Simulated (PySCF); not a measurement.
# F4H6P2Sn (trans-Sn(PH3)2F4): what the fields show

Input

```
{"job": {"kind": "uv", "xc": "wB97X-D", "basis": "def2-SVPD", "ip": true, "nstates": 10}, "charge": 0, "multiplicity": 1}
Sn    -0.007863    -0.010866     0.001603
P     -0.048346     0.007149     2.673637
H      0.363315     1.185497     3.338741
H      0.827681    -0.943103     3.245367
H     -1.247787    -0.283064     3.365017
P      0.051924    -0.015329    -2.670078
H      1.260500     0.323646    -3.322299
H     -0.836357     0.918752    -3.249121
H     -0.303388    -1.193636    -3.367228
F      1.933984    -0.021178     0.230062
F     -1.957589     0.006945    -0.116423
F      0.024830     1.936006    -0.176940
F     -0.030264    -1.962928     0.069852
```

Command:

```sh
OMP_NUM_THREADS=1 python probes_run.py task.json out
```

Geometry: PBE0-D3(BJ)/def2-SVP; core potentials replace the inner electrons of Sn.

Theory: wB97X-D/def2-SVPD, SCF density, gas phase, scalar-relativistic core potentials on the heavy atoms in PySCF 2.14.0.

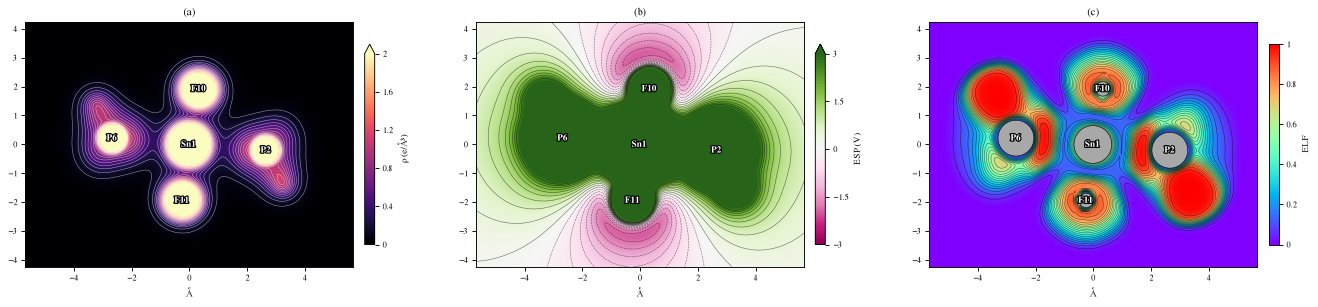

Figure 1. (a) electron density; (b) electrostatic potential; (c) ELF on the plane of atoms P6, Sn1 and F11. Grey discs cover the atomic cores in the ELF map.

Q: Read the bonding off the picture.

A: The plane passes through Sn, P and F nuclei. Sn–F (1.95 Å): the density is about 0.7 e/Å³ at the midpoint; the ELF peaks at about 0.85 in the valence shell of F, 0.6 Å from its nucleus, and drops to about 0.10 between the two atoms. Sn–P (2.67 Å): ρ at the midpoint is about 0.37 e/Å³; the ELF peaks at about 1 in the valence shell of P, 1.0 Å from its nucleus, and drops to about 0.15 between the two atoms. The ELF also peaks beside F11 and F10, away from the bonds: lone-pair regions. In this plane, outside the dense part of the molecule, the potential is most negative (−2.0 V) near F10.

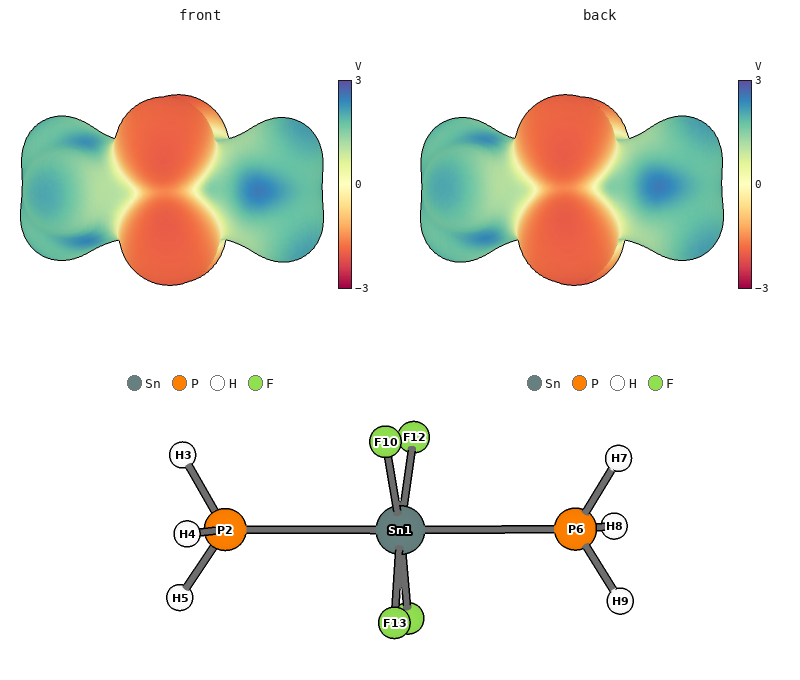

Figure 2. The electrostatic potential painted on the density surface at 0.004 e/bohr³, seen from the front and from behind; red is negative and blue positive. The bare structure is drawn below in the same view.

Q: Describe the electrostatic potential map.

A: The most negative region (about −2.0 V, or −46 kcal/mol for a unit charge) lies over F10, F11, F12 and F13, the most positive (about +2.4 V, or +55 kcal/mol for a unit charge) over P2 and P6.

The TDDFT wB97X-D/def2-SVPD run behind this (13 atoms in its input) took 3.7 min of wall time on one thread of Arm Neoverse V1, with a peak memory of 1.2 GiB. The host was shared with other jobs, which can slow a run.
